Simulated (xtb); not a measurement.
**[C3H4F2]+ (SMILES [CH2][CH+]C(F)F): GFN2-xTB**

Aim: the energy change on altering one bond length of [C3H4F2]+ at GFN2-xTB, from 2 runs. 

Program for the calculation: xtb 6.7.1.

3 further runs of the same task are left out: 3 set aside as unsound or not needed.

## Step 1: The molecule

[C3H4F2]+: 9 atoms, total charge +1, spin state doublet. SMILES: `[CH2][CH+]C(F)F`. The coordinates come from a GFN2-xTB relaxation. This is one conformer, not always the lowest.

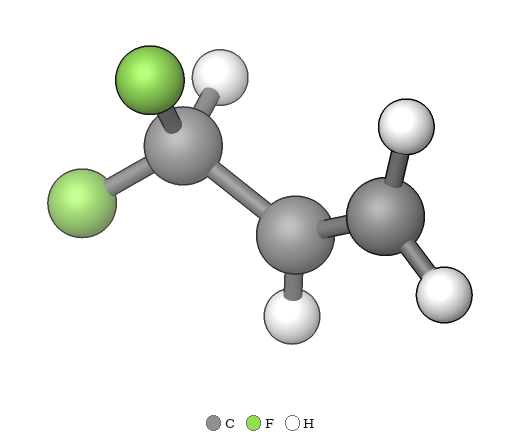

Viewed from a chosen angle; carbon grey, fluorine green, hydrogen white.

## Step 2: Energy and forces at GFN2-xTB

in.coord reads:

```
$coord angs
     0.6900900    -0.2020900     1.2100500  C
     0.5350000     0.2148200    -0.0346800  C
    -0.7491300     0.0576900    -0.8447900  C
    -1.4879200    -0.9782000    -0.4817700  F
    -0.5470200     0.0109500    -2.1481200  F
    -0.1135300    -0.4544900     1.8988100  H
     1.6839600    -0.3708000     1.6275800  H
     1.3086300     0.7190200    -0.6154000  H
    -1.3200800     1.0030900    -0.6116700  H
$end
```

Started as:

```console
$ xtb --grad --chrg 1 --uhf 1 --parallel 1 -- in.coord > xtb.out
```

Log:

```text
* xtb version 6.7.1
[...]
          :  # basis functions                  24          :
[...]
          :  # electrons                        29          :
[...]
          :  Hamiltonian                  GFN2-xTB          :
[...]
          :  net charge                          1          :
          :  unpaired electrons                  1          :
[...]
   *** convergence criteria satisfied after 12 iterations ***
[...]
         ::                     SUMMARY                     ::
         :::::::::::::::::::::::::::::::::::::::::::::::::::::
         :: total energy             -17.326279754438 Eh    ::
         :: gradient norm              0.000960172972 Eh/a0 ::
         :: HOMO-LUMO gap              4.401735293691 eV    ::
         ::.................................................::
         :: SCC energy               -17.479687061805 Eh    ::
         :: -> isotropic ES            0.141037430764 Eh    ::
         :: -> anisotropic ES         -0.008889717467 Eh    ::
         :: -> anisotropic XC         -0.002032656037 Eh    ::
         :: -> dispersion             -0.002986598067 Eh    ::
         :: repulsion energy           0.153407307367 Eh    ::
         :: add. restraining           0.000000000000 Eh    ::
         :: total charge               1.000000000015 e     ::
         :::::::::::::::::::::::::::::::::::::::::::::::::::::
[...]
        15        1.0000           -0.6739066             -18.3379 (HOMO)
        16                         -0.5121458             -13.9362 (LUMO)
[...]
     #   Z          covCN         q      C6AA      α(0)
     1   6          2.833    -0.011    28.278     8.714
     2   6          2.882     0.016    27.651     8.621
     3   6          3.464     0.325    17.487     6.289
     4   9          0.788    -0.095    10.203     3.773
     5   9          0.788    -0.084    10.108     3.756
     6   1          0.925     0.204     1.078     1.624
     7   1          0.924     0.224     0.985     1.552
     8   1          0.924     0.206     1.069     1.617
     9   1          0.918     0.215     1.027     1.585
[...]
     #   Z sym  total        # sym  WBO       # sym  WBO       # sym  WBO
 ---------------------------------------------------------------------------
     1   6      3.855 --     2      1.885     6      0.890     7      0.862
     2   6      3.903 --     1      1.885     3      0.930     8      0.880
     3   6      3.864 --     5      1.032     4      1.024     2      0.930
                             9      0.801
     4   9      1.245 --     3      1.024
     5   9      1.258 --     3      1.032
     6   1      0.957 --     1      0.890
     7   1      0.947 --     1      0.862
     8   1      0.955 --     2      0.880
     9   1      0.944 --     3      0.801
 ---------------------------------------------------------------------------
[...]
molecular dipole:
                 x           y           z       tot (Debye)
 q only:        0.538       0.574       0.818
   full:        0.526       0.701       0.862       3.124
molecular quadrupole (traceless):
[...]
          | TOTAL ENERGY              -17.326279754438 Eh   |
          | GRADIENT NORM               0.000960172972 Eh/α |
          | HOMO-LUMO GAP               4.401735293691 eV   |
           -------------------------------------------------
[...]
```

Standard error:

```text
normal termination of xtb
```

It took 0.021 s on 1 thread of Arm Neoverse V1, shared host.

## Step 3: The distorted shape

input.xyz reads:

```xyz
9
C3H4F2
C      0.65977300    -0.19507900     1.40555300
C      0.50468300     0.22183100     0.16082300
C     -0.77944700     0.06470100    -0.64928700
F     -1.51823700    -0.97118900    -0.28626700
F     -0.54702000     0.01095000    -2.14812000
H     -0.14384700    -0.44747900     2.09431300
H      1.65364300    -0.36378900     1.82308300
H      1.27831300     0.72603100    -0.41989700
H     -1.35039700     1.01010100    -0.41616700
```

Started as:

```console
$ xtb input.xyz --grad --gfn 2 -c 1 -u 1 | tee input.out
```

Log:

```text
* xtb version 6.7.1
[...]
          :  # basis functions                  24          :
[...]
          :  # electrons                        29          :
[...]
          :  Hamiltonian                  GFN2-xTB          :
[...]
          :  net charge                          1          :
          :  unpaired electrons                  1          :
[...]
   *** convergence criteria satisfied after 12 iterations ***
[...]
         ::                     SUMMARY                     ::
         :::::::::::::::::::::::::::::::::::::::::::::::::::::
         :: total energy             -17.308429576466 Eh    ::
         :: gradient norm              0.090753614088 Eh/a0 ::
         :: HOMO-LUMO gap              4.365896837209 eV    ::
         ::.................................................::
         :: SCC energy               -17.451392673266 Eh    ::
         :: -> isotropic ES            0.142720930355 Eh    ::
         :: -> anisotropic ES         -0.011120438543 Eh    ::
         :: -> anisotropic XC          0.002438716958 Eh    ::
         :: -> dispersion             -0.002957798816 Eh    ::
         :: repulsion energy           0.142963096800 Eh    ::
         :: add. restraining           0.000000000000 Eh    ::
         :: total charge               1.000000000552 e     ::
         :::::::::::::::::::::::::::::::::::::::::::::::::::::
[...]
        15        1.0000           -0.6787010             -18.4684 (HOMO)
        16                         -0.5182572             -14.1025 (LUMO)
[...]
     #   Z          covCN         q      C6AA      α(0)
     1   6          2.833    -0.009    28.227     8.706
     2   6          2.881     0.026    27.419     8.584
     3   6          3.443     0.296    18.204     6.471
     4   9          0.785    -0.071     9.984     3.732
     5   9          0.764    -0.115    10.395     3.808
     6   1          0.925     0.206     1.068     1.616
     7   1          0.924     0.226     0.974     1.543
     8   1          0.924     0.213     1.035     1.591
     9   1          0.918     0.227     0.974     1.544
[...]
     #   Z sym  total        # sym  WBO       # sym  WBO       # sym  WBO
 ---------------------------------------------------------------------------
     1   6      3.851 --     2      1.871     6      0.889     7      0.862
     2   6      3.906 --     1      1.871     3      0.959     8      0.874
     3   6      3.861 --     4      1.068     2      0.959     5      0.940
                             9      0.817
     4   9      1.290 --     3      1.068
     5   9      1.204 --     3      0.940
     6   1      0.956 --     1      0.889
     7   1      0.946 --     1      0.862
     8   1      0.952 --     2      0.874
     9   1      0.941 --     3      0.817
 ---------------------------------------------------------------------------
[...]
molecular dipole:
                 x           y           z       tot (Debye)
 q only:        0.487       0.573       1.374
   full:        0.463       0.681       1.421       4.174
molecular quadrupole (traceless):
[...]
          | TOTAL ENERGY              -17.308429576466 Eh   |
          | GRADIENT NORM               0.090753614088 Eh/α |
          | HOMO-LUMO GAP               4.365896837209 eV   |
           -------------------------------------------------
[...]
```

Standard error:

```text
normal termination of xtb
```

Run time: 0.022 s. Hardware: 1 thread of Arm Neoverse V1, shared host.

## Step 4: Results

Level: GFN2-xTB.

```
                                                         quantity         value
                                        first shape: total energy  -17.32628 Eh
                         first shape: HOMO energy (partly filled)     -18.34 eV
                                         first shape: LUMO energy     -13.94 eV
                                   first shape: dispersion energy  -7.84 kJ/mol
                            first shape: largest force on an atom    0.030 eV/Å
                      first shape: mean polarisability (D4 model)    37.5 bohr³
                                    distorted shape: total energy  -17.30843 Eh
                     distorted shape: HOMO energy (partly filled)     -18.47 eV
                                     distorted shape: LUMO energy     -14.10 eV
                               distorted shape: dispersion energy  -7.77 kJ/mol
                        distorted shape: largest force on an atom    3.912 eV/Å
                  distorted shape: mean polarisability (D4 model)    37.6 bohr³
energy change with the C3–F5 bond stretched from 1.320 to 1.518 Å      0.486 eV
```

**Reading.** With the C3–F5 bond stretched from 1.320 to 1.518 Å the energy rises by 0.49 eV (46.9 kJ/mol). Mulliken charges (first shape) run from -0.09 on F4 to +0.33 on C3.
